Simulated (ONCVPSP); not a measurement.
# Pseudopotential generation for Tc: ONCV, PBEsol

Task: generate the file, and judge it by its errors in other configurations, its logarithmic derivatives, its ghosts and its cutoff.

The numbers are computed with ONCVPSP 4.0.1.1 (patched build) (PBEsol, scalar-relativistic, spin-unpolarised reference atom).

### Step 1. The atom and the settings

The settings as typed:

- element: technetium (Tc, Z = 43)
- type: optimised norm-conserving Vanderbilt (ONCV)
- frozen core: [Ar] 3d10
- valence charge: 15
- reference configuration: 4s2 4p6 4d5 5s2
- partial waves: 4s+5s: rc 1.85 bohr, ncon 3, nbas 6, qcut 6.3 1/bohr, 2 projectors; 4p: rc 1.15 bohr, ncon 4, nbas 8, qcut 8.2 1/bohr, 1 projector; 4d: rc 1.65 bohr, ncon 4, nbas 8, qcut 5.2 1/bohr, 2 projectors, debl 0.5 Ha
- local potential: polynomial inside 1.00 bohr (lpopt 4, dvloc0 3 Ha)
- core correction: polynomial model core, fcfact 0.35

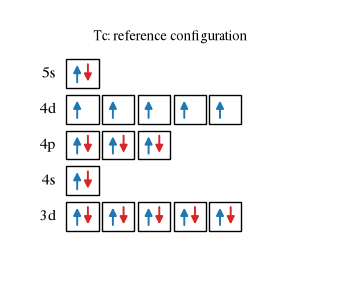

The outer shells as boxes. The arrows follow Hund's rule for the drawing; the calculation itself is spin-unpolarised.

An earlier all-electron run gives the scale for the radii.

All-electron outer shells of the reference configuration (PBEsol, scalar-relativistic, ld1.x):

```json
{"shell": "3d", "level (eV)": "-249.88", "outermost node (bohr)": "–", "outermost maximum (bohr)": "0.31"}
{"shell": "4s", "level (eV)": "-73.32", "outermost node (bohr)": "0.50", "outermost maximum (bohr)": "0.95"}
{"shell": "4p", "level (eV)": "-45.30", "outermost node (bohr)": "0.51", "outermost maximum (bohr)": "1.03"}
{"shell": "4d", "level (eV)": "-6.67", "outermost node (bohr)": "0.50", "outermost maximum (bohr)": "1.27"}
{"shell": "5s", "level (eV)": "-5.08", "outermost node (bohr)": "1.28", "outermost maximum (bohr)": "2.72"}
{"shell": "5p", "level (eV)": "-1.38", "outermost node (bohr)": "1.45", "outermost maximum (bohr)": "3.63"}
```

### Step 2. Generation

Input file Tc.dat:

```
# ATOM AND REFERENCE CONFIGURATION
# atsym  z   nc   nv     iexc    psfile
  Tc 43.00    6    4  -116133      upf
#
#   n    l    f
    1    0    2.00
    2    0    2.00
    2    1    6.00
    3    0    2.00
    3    1    6.00
    3    2   10.00
    4    0    2.00
    4    1    6.00
    4    2    5.00
    5    0    2.00
#
# PSEUDOPOTENTIAL AND OPTIMIZATION
# lmax
    2
#
#   l,   rc,      ep,       ncon, nbas, qcut
    0    1.85    0.00    3    6    6.30
    1    1.15    0.00    4    8    8.20
    2    1.65    0.00    4    8    5.20
#
# LOCAL POTENTIAL
# lloc, lpopt,  rc(5),   dvloc0
    4    4    1.00    3.00
#
# VANDERBILT-KLEINMAN-BYLANDER PROJECTORs
# l, nproj, debl
    0    2    2.40
    1    1    1.20
    2    2    0.50
#
# MODEL CORE CHARGE
# icmod, fcfact, rcfact
    1    0.35    0.00
#
# LOG DERIVATIVE ANALYSIS
# epsh1, epsh2, depsh
   -4.00    5.00    0.02
#
# OUTPUT GRID
# rlmax, drl
    6.00    0.01
#
# TEST CONFIGURATIONS
# ncnf
    4
# nvcnf
#   n    l    f
    4
    4    0    2.00
    4    1    6.00
    4    2    5.00
    5    0    1.00
#
    4
    4    0    2.00
    4    1    6.00
    4    2    5.00
    5    0    0.00
#
    4
    4    0    2.00
    4    1    6.00
    4    2    4.00
    5    0    0.00
#
    5
    4    0    2.00
    4    1    6.00
    4    2    5.00
    5    0    0.00
    5    1    1.00
#
```

The run is started by

```
oncvpsp.x < Tc.dat > Tc.out
```

The output, Tc.out (without the consistency checks and plot data):

```text
ONCVPSP  (Optimized Norm-Conservinng Vanderbilt PSeudopotential)
scalar-relativistic version 4.0.1.1, modified

#   n    l    f        energy (Ha)
    1    0    2.00    -7.6644335E+02
    2    0    2.00    -1.0935741E+02
    2    1    6.00    -9.7893094E+01
    3    0    2.00    -1.9039075E+01
    3    1    6.00    -1.5276566E+01
    3    2   10.00    -9.1830819E+00
    4    0    2.00    -2.6943232E+00
    4    1    6.00    -1.6647609E+00
    4    2    5.00    -2.4514191E-01
    5    0    2.00    -1.8674847E-01

Reference configufation results
  iterations    25
  all-electron total energy (Ha)   -4.28334315D+03

Begin loop to  construct optimized pseudo wave functions
and semi-local pseudopoentials for all angular momenta

Calculating optimized projector #   1

 for l=   0

    Fraction of norm inside rc  0.970816
    Optimizing pswf for qcut=   6.31 a_B^-1,  ecut=  19.90 Ha
    Residual kinetic energy error=  4.56D-06 Ha

    Energy error per electron        Cutoff
         Ha          eV             Ha
         0.01000     0.27211        5.35
         0.00100     0.02721       12.75
         0.00010     0.00272       15.92
         0.00001     0.00027       19.05

Calculating optimized projector #   2

 for l=   0

    Fraction of norm inside rc  0.080244
    Optimizing pswf for qcut=   6.31 a_B^-1,  ecut=  19.90 Ha
    Residual kinetic energy error=  5.39D-06 Ha

    Energy error per electron        Cutoff
         Ha          eV             Ha
         0.01000     0.27211        4.21
         0.00100     0.02721       12.13
         0.00010     0.00272       16.07
         0.00001     0.00027       19.39

Calculating optimized projector #   1

 for l=   1

    Fraction of norm inside rc  0.522304
    Optimizing pswf for qcut=   8.18 a_B^-1,  ecut=  33.47 Ha
    Residual kinetic energy error=  7.72D-04 Ha

    Energy error per electron        Cutoff
         Ha          eV             Ha
         0.01000     0.27211       23.63
         0.00100     0.02721       32.60
         0.00010     0.00272      120.18
         0.00001     0.00027      155.25

   Wellstate for l =  2  n =  5
     eigenvalue =   0.2549
     asymptotic potential =   0.7549
     half-point radius =  7.3365

Calculating optimized projector #   1

 for l=   2

    Fraction of norm inside rc  0.552322
    Optimizing pswf for qcut=   5.20 a_B^-1,  ecut=  13.52 Ha
    Residual kinetic energy error=  1.45D-02 Ha

    Energy error per electron        Cutoff
         Ha          eV             Ha
         0.01000     0.27211       14.48
         0.00100     0.02721       67.48
         0.00010     0.00272       85.88
         0.00001     0.00027      110.42

Calculating optimized projector #   2

 for l=   2

    Fraction of norm inside rc  0.077453
    Optimizing pswf for qcut=   5.20 a_B^-1,  ecut=  13.52 Ha
    Residual kinetic energy error=  3.23D-03 Ha

    Energy error per electron        Cutoff
         Ha          eV             Ha
         0.01000     0.27211       11.25
         0.00100     0.02721       16.11
         0.00010     0.00272       62.85
         0.00001     0.00027      110.69

Construct Vanderbilt / Kleinmman-Bylander projectors

B matrix Hermiticity error, ll=   0
   1   2    2.4519E-04

  Orthonormal projector coefficients  7.3586E+00  1.7887E+00

B matrix Hermiticity error, ll=   2
   1   2    3.1383E-05

  Orthonormal projector coefficients -3.9228E+01  3.9949E+00

Model core correction analysis
  based on d2Exc/dn_idn_j

d2excae - all-electron derivatives

   -3.374774D-02   -3.004842D-02   -1.674993D-02   -1.542539D-03
   -3.010356D-02   -2.809990D-02   -1.723540D-02   -1.286562D-03
   -1.709443D-02   -1.766119D-02   -1.347122D-02   -8.312615D-04
   -1.866267D-03   -1.794872D-03   -1.508703D-03   -2.546215D-04

d2excps - pseudofunction derivatives with no core correction

   -4.774908D-02   -3.297060D-02   -1.678116D-02   -2.952464D-03
   -3.302592D-02   -3.178565D-02   -1.885211D-02   -1.504098D-03
   -1.712537D-02   -1.927804D-02   -1.450692D-02   -8.149223D-04
   -3.277585D-03   -2.012587D-03   -1.492459D-03   -3.755897D-04

rms 2nd derivative error    3.849462E-03

Polynomial model core charge

d2excps - pseudofunction derivatives with core correction

   -2.860493D-02   -2.700923D-02   -1.524315D-02   -1.295778D-03
   -2.706398D-02   -2.903798D-02   -1.813204D-02   -1.015699D-03
   -1.558729D-02   -1.855784D-02   -1.437591D-02   -6.840021D-04
   -1.619377D-03   -1.524030D-03   -1.361369D-03   -2.318115D-04

rms 2nd derivative error    1.821485E-03

Pseudoatom total energy  -80.905770

Diagnostic tests using Vanderbilt-Kleinman-Bylander pseudopotentials
  1 or more projectors used as specified by nproj input data

   l    rcore       rmatch      e in        delta e   norm test  slope test

   0   1.8589039   1.9153442  -2.6943232   0.0000063   1.0001755   1.0001617
   0   1.8589039   1.9153442  -0.1867485   0.0000050   1.0000413   1.0000113

   1   1.1519098   1.1868843  -1.6647609  -0.0000279   0.9999987   1.0000467

   2   1.6591869   1.7095634  -0.2451419  -0.0000020   1.0000744   1.0000753
   2   1.6591869   1.7095634   0.2548581  -0.0000036   1.0001710   1.0001710

 Testing for bound ghosts
   n   l    E NL Schr. Eq   E Basis Diag.   E Cutoff

   1   0       -2.694317       -2.694200     37.39
   2   0       -0.186743       -0.153428     37.39

   2   1       -1.664789       -1.662755    166.96

   3   2       -0.245144       -0.240144    125.00

 Testing for highly-localized positive-energy ghosts
       l    <radius>/rc     E Basis Diag.   E Cutoff

       2        0.998105       46.992696    125.00  WARNING - GHOST(+)

Test configuration 0

   n   l     f        eae           eps        diff
   1   0  2.0000 -766.44335260
   2   0  2.0000 -109.35741242
   2   1  6.0000  -97.89309351
   3   0  2.0000  -19.03907453
   3   1  6.0000  -15.27656580
   3   2 10.0000   -9.18308185
   4   0  2.0000   -2.69432318   -2.69431683    6.34D-06
   4   1  6.0000   -1.66476089   -1.66478878   -2.79D-05
   4   2  5.0000   -0.24514191   -0.24514395   -2.04D-06
   5   0  2.0000   -0.18674847   -0.18674345    5.02D-06

    Total energies and differences
      AE_ref= -4.28334315D+03  AE_tst= -4.28334315D+03  dif=  0.00D+00
      PS_ref= -8.09057696D+01  PS_tst= -8.09057696D+01  dif= -7.11D-14
      PSP excitation error=  7.11D-14

Test configuration 1

   n   l     f        eae           eps        diff
   1   0  2.0000 -766.72302414
   2   0  2.0000 -109.63392565
   2   1  6.0000  -98.16980861
   3   0  2.0000  -19.31625936
   3   1  6.0000  -15.55373531
   3   2 10.0000   -9.46001777
   4   0  2.0000   -2.97282263   -2.97438186   -1.56D-03
   4   1  6.0000   -1.94378563   -1.94423107   -4.45D-04
   4   2  5.0000   -0.51876032   -0.51873219    2.81D-05
   5   0  1.0000   -0.42007012   -0.42017137   -1.01D-04

    Total energies and differences
      AE_ref= -4.28334315D+03  AE_tst= -4.28304194D+03  dif=  3.01D-01
      PS_ref= -8.09057696D+01  PS_tst= -8.06044741D+01  dif=  3.01D-01
      PSP excitation error= -8.58D-05

Test configuration 2

   n   l     f        eae           eps        diff
   1   0  2.0000 -767.04442633
   2   0  2.0000 -109.95079525
   2   1  6.0000  -98.48696843
   3   0  2.0000  -19.63370695
   3   1  6.0000  -15.87115593
   3   2 10.0000   -9.77713789
   4   0  2.0000   -3.29052546   -3.29468717   -4.16D-03
   4   1  6.0000   -2.26147630   -2.26267575   -1.20D-03
   4   2  5.0000   -0.82656679   -0.82660383   -3.70D-05

    Total energies and differences
      AE_ref= -4.28334315D+03  AE_tst= -4.28249655D+03  dif=  8.47D-01
      PS_ref= -8.09057696D+01  PS_tst= -8.00587602D+01  dif=  8.47D-01
      PSP excitation error= -4.10D-04

Test configuration 3

   n   l     f        eae           eps        diff
   1   0  2.0000 -767.58333237
   2   0  2.0000 -110.49624298
   2   1  6.0000  -99.03200494
   3   0  2.0000  -20.17318862
   3   1  6.0000  -16.41060957
   3   2 10.0000  -10.31748079
   4   0  2.0000   -3.80680930   -3.81007453   -3.27D-03
   4   1  6.0000   -2.76809172   -2.76836122   -2.70D-04
   4   2  4.0000   -1.29112360   -1.29061648    5.07D-04

    Total energies and differences
      AE_ref= -4.28334315D+03  AE_tst= -4.28144219D+03  dif=  1.90D+00
      PS_ref= -8.09057696D+01  PS_tst= -7.90045105D+01  dif=  1.90D+00
      PSP excitation error= -3.04D-04

Test configuration 4

   n   l     f        eae           eps        diff
   1   0  2.0000 -766.77051907
   2   0  2.0000 -109.68026838
   2   1  6.0000  -98.21611746
   3   0  2.0000  -19.36329950
   3   1  6.0000  -15.60074833
   3   2 10.0000   -9.50691945
   4   0  2.0000   -3.02040263   -3.02222159   -1.82D-03
   4   1  6.0000   -1.99119146   -1.99069876    4.93D-04
   4   2  5.0000   -0.56180281   -0.56059612    1.21D-03
   5   1  1.0000   -0.27683190   -0.27784646   -1.01D-03

    Total energies and differences
      AE_ref= -4.28334315D+03  AE_tst= -4.28287163D+03  dif=  4.72D-01
      PS_ref= -8.09057696D+01  PS_tst= -8.04355514D+01  dif=  4.70D-01
      PSP excitation error=  1.30D-03
```

Wall time 5 s (1 thread of Neoverse-V1, shared host).

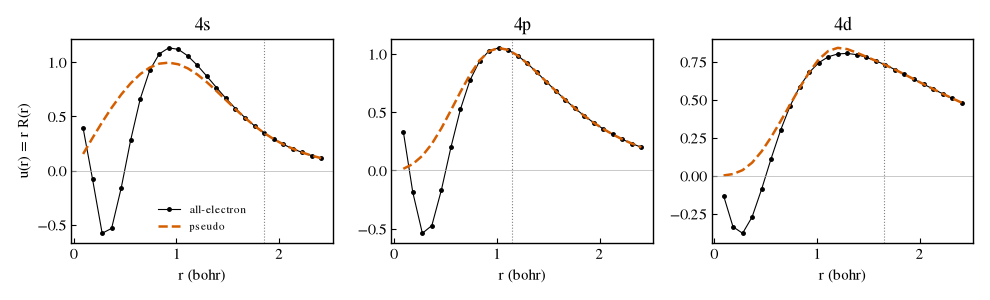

All-electron and pseudo partial waves (4s, 4p, 4d), with the matching radii dotted. The curves join 26 sampled radii, too few to resolve the innermost nodes.

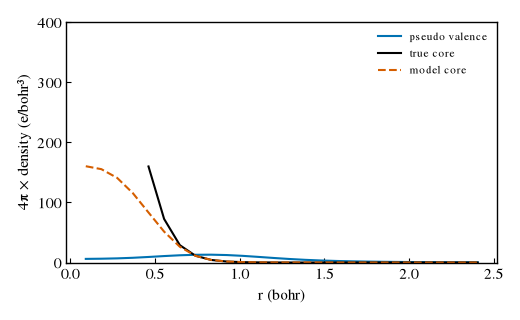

Valence density, true core and model core. The true core is left out near the nucleus, where the program caps it.

### Step 3. Transferability, from the output's test configurations

Energies count from the reference configuration 4s2 4p6 4d5 5s2; the error is all-electron less pseudo.

```tsv
valence configuration	charge	ΔE all-electron (eV)	error AE − PS (meV)
4s2 4p6 4d5 5s1	+1	8.196	-2.3
4s2 4p6 4d5 5s0	+2	23.037	-11
4s2 4p6 4d4 5s0	+3	51.728	-8.3
4s2 4p6 4d5 5s0 5p1	+1	12.831	+35
```

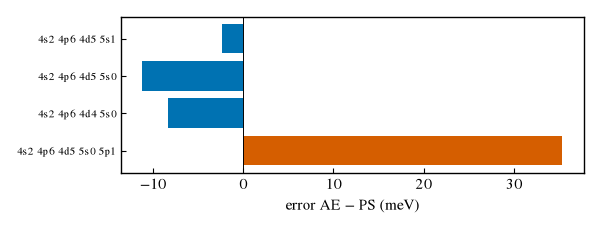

Error of the potential in each test configuration.

### Step 4. Logarithmic derivatives

Taken from the files of the generation run. The phase is arctan(r·R′/R) of the radial function R, unwrapped, with energies in Ha. A pole is an energy at which the radial function vanishes at the test radius. The pseudo phase is shifted by a multiple of π to meet the all-electron one at the reference energy. Levels narrower than the energy grid can be missing from the poles. The last column is the largest difference on the grid between −0.5 and +0.5 Ha.

| channel | radius (bohr) | reference (Ha) | poles AE | poles PS | window around the reference with phases within 0.05 rad (Ha) | largest difference near zero (rad) |
| --- | --- | --- | --- | --- | --- | --- |
| s | 1.88 | -0.19 | -2.47, 4.51 | -2.47, 4.11 | below 4.7 | 0.001 |
| p | 1.17 | -1.66 | 2.98 | 2.49 | below 3.8 | 0.007 |
| d | 1.68 | -0.25 | 1.13 | 1.13 | the whole range | 0.000 |

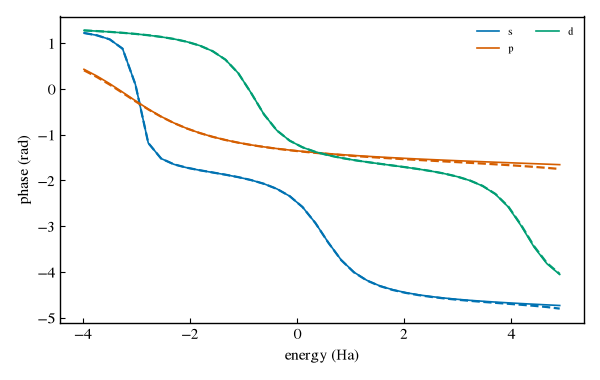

All-electron (solid) and pseudo (dashed) phases against energy.

### Step 5. Plane-wave cutoff and ghosts

From the same output: the cutoffs (Ha) at which the residual kinetic energy of the hardest occupied pseudo-wave falls to 1 and 0.1 mHa per electron are 67 Ha and 120 Ha.

The program's own ghost test: no bound ghost flagged; GHOST(+) flagged for d at 1278.7 eV.

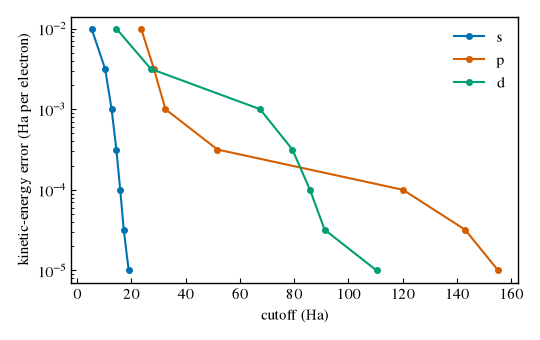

Convergence profile of the first projector's wave in each channel.

### Step 6. Outcome

| quantity | value |
| --- | --- |
| cutoffs for 1 and 0.1 mHa per electron, occupied waves | 67 Ha and 120 Ha |
| bound ghosts | none found |
| GHOST(+) flags | d at 1279 eV |
| largest test error (AE − PS) | +35 meV, for 4s2 4p6 4d5 5s0 5p1 |
| largest phase difference near zero energy, channels read | 0.007 rad |
| rms error of d²Exc/dn², without and with the model core | 3.85 and 1.82 mHa |

**Reading.** The worst unpolarised test, 4s2 4p6 4d5 5s0 5p1, is off by 35 meV on 12.8 eV; by total energies transferability rates as fair. By its cutoff, 67 Ha for the looser tolerance, it is very hard. At the looser tolerance the 4d wave is the slowest; 4p needs 33 Ha. No bound ghost shows below the valence levels. Near zero energy the phases of the channels with partial waves agree within 0.007 rad. The program also flags highly localised states, GHOST(+) (d). These are tests on the free atom; a crystal test is still owed.
